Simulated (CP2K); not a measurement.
# DFTB2 run of C2HO (ethynyloxy radical)

Aim: the energy change on altering one bond length of C2HO (ethynyloxy radical) at DFTB2, from 2 runs. 

The calculation is run with CP2K 2026.2.

11 further runs of the same task are left out: 10 that didn't finish, 1 set aside as unsound or not needed.

## 1. The system as given

The species is C2HO (4 atoms), meant as a doublet with charge 0. SMILES: `C#C[O]`. The coordinates come from a PBE0-D4/def2-TZVP relaxation.

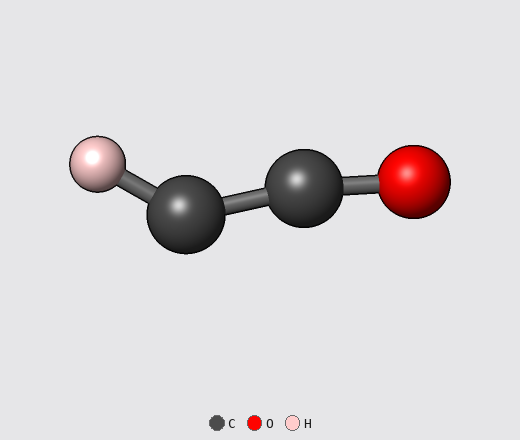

Viewed from a chosen angle; carbon dark grey, oxygen red, hydrogen pink.

## 2. The energy at DFTB2

mol.inp reads:

```
&FORCE_EVAL
    METHOD Quickstep
    &DFT
        MULTIPLICITY 2
        UKS T
        ! Quickstep
        &QS
            METHOD DFTB
            EPS_DEFAULT 1.0E-10
            &DFTB
                SELF_CONSISTENT T
                &PARAMETER
                    PARAM_FILE_PATH DFTB/scc
                    PARAM_FILE_NAME scc_parameter
                    UFF_FORCE_FIELD uff_table
                &END PARAMETER
            &END DFTB
        &END QS
        ! no periodic images
        &POISSON
            PERIODIC NONE
            POISSON_SOLVER ANALYTIC
        &END POISSON
        ! self-consistent field
        &SCF
            SCF_GUESS ATOMIC
            EPS_SCF 1.0E-06
            MAX_SCF 40
            &OT
                MINIMIZER CG
                PRECONDITIONER FULL_SINGLE_INVERSE
            &END OT
            &OUTER_SCF
                EPS_SCF 1.0E-06
                MAX_SCF 10
            &END OUTER_SCF
        &END SCF
        &PRINT
            &MOMENTS
                PERIODIC F
                REFERENCE COM
                MAX_MOMENT 1
            &END MOMENTS
            &MO_CUBES
                NLUMO 3
                NHOMO -1
                WRITE_CUBE F
            &END MO_CUBES
            &HIRSHFELD OFF
            &END HIRSHFELD
        &END PRINT
    &END DFT
    ! structure
    &SUBSYS
        ! box in angstrom
        &CELL
            ABC 9.9 10.3 9.5
            PERIODIC NONE
        &END CELL
        &COORD
            C      4.249650     5.307900     4.264600
            C      5.154450     4.693900     4.944800
            O      5.880950     3.984000     5.519200
            H      4.019050     6.316000     3.980800
        &END COORD
    &END SUBSYS
&END FORCE_EVAL
&GLOBAL
    PROJECT_NAME mol
    RUN_TYPE ENERGY
    PRINT_LEVEL MEDIUM
&END GLOBAL
```

The run is started by

```sh
$ OMP_NUM_THREADS=1 cp2k.psmp -i mol.inp -o mol.out
```

Standard output:

```text
CP2K| version string:                                       CP2K version 2026.2
[...]
 GLOBAL| Method name                                                        CP2K
[...]
 GLOBAL| Run type                                                         ENERGY
[...]
                             - Atoms:                                          4
[...]
                             - Spherical basis functions:                     13
[...]
 Number of electrons:                                                          8
[...]
     1 OT CG       0.80E-01    0.0     0.18395160        -4.6284409144 -4.63E+00
[...]
     9 OT CG       0.34E+00    0.0     0.00000066        -7.0162944295 -1.25E-10
  *** SCF run converged in     9 steps ***
[...]
 TB_DIPOLE| Moment [Debye]          0.03549250       0.85824728      -0.08784324
 TB_DIPOLE| Derivative [a.u.]       0.00000000       0.00000000       0.00000000
 *** WARNING in qs_scf_post_tb.F:608 :: Printing of MO cube files not ***
 *** implemented for TB methods.                                      ***
 ENERGY| Total FORCE_EVAL ( QS ) energy [hartree]             -7.016294429504874
[...]
```

Run time: 1.1 s. Hardware: 1 thread of Arm Neoverse V1, shared host.

## 3. The distorted shape

qs.inp reads:

```
&GLOBAL
   PROJECT qs
   RUN_TYPE ENERGY
   PRINT_LEVEL MEDIUM
&END

&FORCE_EVAL
   METHOD QS
   &DFT
      CHARGE 0
      MULTIPLICITY 2
      UNRESTRICTED_KOHN_SHAM T
      &QS
         METHOD DFTB
         EPS_DEFAULT 1.0E-10
         &DFTB
            SELF_CONSISTENT T
            &PARAMETER
               PARAM_FILE_PATH DFTB/scc
               PARAM_FILE_NAME scc_parameter
               UFF_FORCE_FIELD uff_table
            &END
         &END
      &END
      # isolated system
      &POISSON
         PERIODIC NONE
         POISSON_SOLVER ANALYTIC
      &END
      &SCF
         SCF_GUESS ATOMIC
         EPS_SCF 1.0E-06
         MAX_SCF 40
         &OT ON
            MINIMIZER CG
            PRECONDITIONER FULL_SINGLE_INVERSE
         &END
         &OUTER_SCF
            EPS_SCF 1.0E-06
            MAX_SCF 10
         &END
      &END
      # extra output
      &PRINT
         &MOMENTS
            PERIODIC F
            REFERENCE COM
            MAX_MOMENT 1
         &END
         &MO_CUBES
            NLUMO 3
            NHOMO -1
            WRITE_CUBE F
         &END
         &HIRSHFELD OFF
         &END
      &END
   &END
   # atoms, cell and kinds
   &SUBSYS
      # vacuum box
      &CELL
         ABC [angstrom] 10.1 10.5 9.7
         PERIODIC NONE
      &END
      &COORD
         C      4.240672     5.514388     4.278438
         C      5.145472     4.900388     4.958638
         O      6.089928     3.977512     5.705362
         H      4.010072     6.522488     3.994638
      &END
   &END
&END
```

The run is started by

```sh
$ OMP_NUM_THREADS=1 cp2k.psmp qs.inp > qs.out
```

Standard output:

```text
CP2K| version string:                                       CP2K version 2026.2
[...]
 GLOBAL| Method name                                                        CP2K
[...]
 GLOBAL| Run type                                                         ENERGY
[...]
                             - Atoms:                                          4
[...]
                             - Spherical basis functions:                     13
[...]
 Number of electrons:                                                          8
[...]
     1 OT CG       0.80E-01    0.0     0.14704185        -5.6102640983 -5.61E+00
[...]
     7 OT CG       0.11E+00    0.0     0.00000061        -6.9342946886 -1.99E-11
  *** SCF run converged in     7 steps ***
[...]
 TB_DIPOLE| Moment [Debye]         -0.99220548       1.70573240      -0.87994183
 TB_DIPOLE| Derivative [a.u.]       0.00000000       0.00000000       0.00000000
 *** WARNING in qs_scf_post_tb.F:608 :: Printing of MO cube files not ***
 *** implemented for TB methods.                                      ***
 ENERGY| Total FORCE_EVAL ( QS ) energy [hartree]             -6.934294688578823
[...]
```

It took 1.1 s on 1 thread of Arm Neoverse V1, shared host.

## 4. Results

Level: DFTB2.

```
                                                         quantity        value
                                        first shape: total energy  -7.01629 Eh
           first shape: dipole moment (from atomic charges alone)       0.86 D
                                    distorted shape: total energy  -6.93429 Eh
       distorted shape: dipole moment (from atomic charges alone)       2.16 D
energy change with the C2–O3 bond stretched from 1.167 to 1.517 Å     2.231 eV
```

**Reading.** With the C2–O3 bond stretched from 1.167 to 1.517 Å the energy rises by 2.23 eV (51 kcal/mol). The first shape isn't relaxed at this level, so the change isn't measured from a minimum. The dipole (first shape) comes from point charges on the atoms alone, without atomic dipoles, so it is partial. The dipole (distorted shape) comes from point charges on the atoms alone, without atomic dipoles, so it is partial.
